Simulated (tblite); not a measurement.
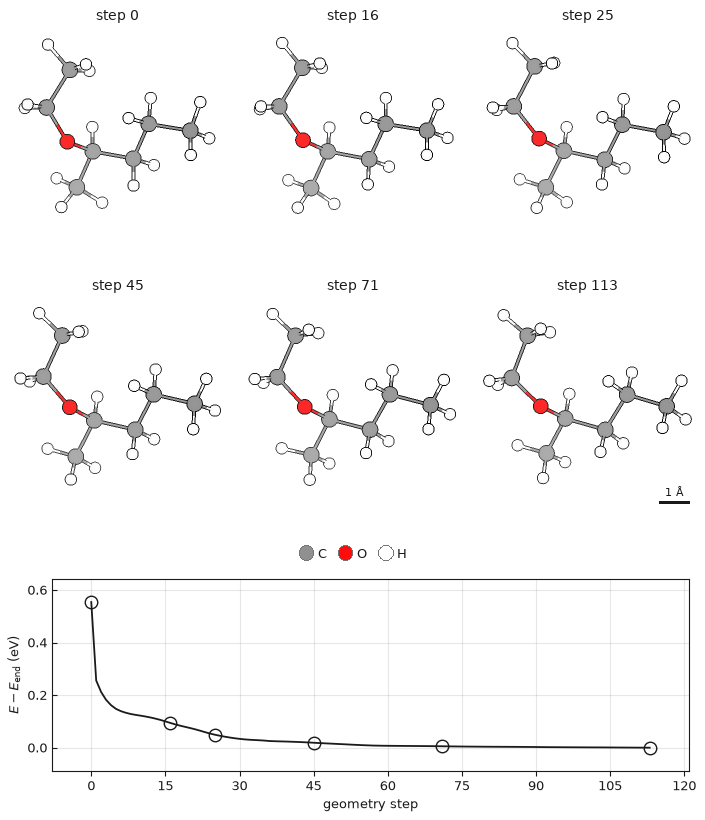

Frames of a relaxation of C7H16O, marked on the history of the run. A ball-and-stick model, seen at a tilt.

Theory: GFN2-xTB geometry optimisation, gas phase in tblite 0.8.0. 

### Describe the path.

The atom that moves furthest after the best rigid fit is an H atom (0.56 Å). By element the largest moves are H 0.56 Å, C 0.44 Å, O 0.23 Å. Near-neighbour distances that change, for instance: C–O 1.361 → 1.409 Å, C–C 1.479 → 1.527 Å, C–H 1.136 → 1.091 Å, C–O 1.391 → 1.421 Å. Among the angles between lasting bonds that change: H–C–H 103.7° → 108.2°, H–C–H 112.7° → 108.4°, O–C–C 117.4° → 113.1°. Groups turn about C–C by about 30°, C–O by about 25°, C–O by about 25°. After 113 geometry steps the energy has fallen by 0.554 eV. From step 0 to 16: an H atom moves most (0.15 Å), energy −0.460 eV. From step 16 to 25: an H atom moves most (0.24 Å), energy −0.045 eV. From step 25 to 45: H atoms move most (0.19 Å), energy −0.031 eV. From step 45 to 71: H atoms move most (0.18 Å), energy −0.013 eV. From step 71 to 113: an H atom moves most (0.20 Å), energy −0.005 eV.

```json
{"step": "0", "E − E(0), eV": "0.0000"}
{"step": "1", "E − E(0), eV": "-0.2984"}
{"step": "2", "E − E(0), eV": "-0.3424"}
{"step": "3", "E − E(0), eV": "-0.3720"}
{"step": "4", "E − E(0), eV": "-0.3923"}
{"step": "5", "E − E(0), eV": "-0.4064"}
{"step": "6", "E − E(0), eV": "-0.4151"}
{"step": "7", "E − E(0), eV": "-0.4213"}
{"step": "8", "E − E(0), eV": "-0.4259"}
{"step": "9", "E − E(0), eV": "-0.4293"}
{"step": "10", "E − E(0), eV": "-0.4323"}
{"step": "15", "E − E(0), eV": "-0.4541"}
{"step": "21", "E − E(0), eV": "-0.4840"}
{"step": "26", "E − E(0), eV": "-0.5086"}
{"step": "32", "E − E(0), eV": "-0.5238"}
{"step": "37", "E − E(0), eV": "-0.5294"}
{"step": "43", "E − E(0), eV": "-0.5333"}
{"step": "48", "E − E(0), eV": "-0.5382"}
{"step": "53", "E − E(0), eV": "-0.5428"}
{"step": "59", "E − E(0), eV": "-0.5466"}
{"step": "64", "E − E(0), eV": "-0.5475"}
{"step": "70", "E − E(0), eV": "-0.5484"}
{"step": "75", "E − E(0), eV": "-0.5496"}
{"step": "80", "E − E(0), eV": "-0.5504"}
{"step": "86", "E − E(0), eV": "-0.5510"}
{"step": "91", "E − E(0), eV": "-0.5518"}
{"step": "97", "E − E(0), eV": "-0.5525"}
{"step": "102", "E − E(0), eV": "-0.5530"}
{"step": "108", "E − E(0), eV": "-0.5536"}
{"step": "113", "E − E(0), eV": "-0.5540"}
```
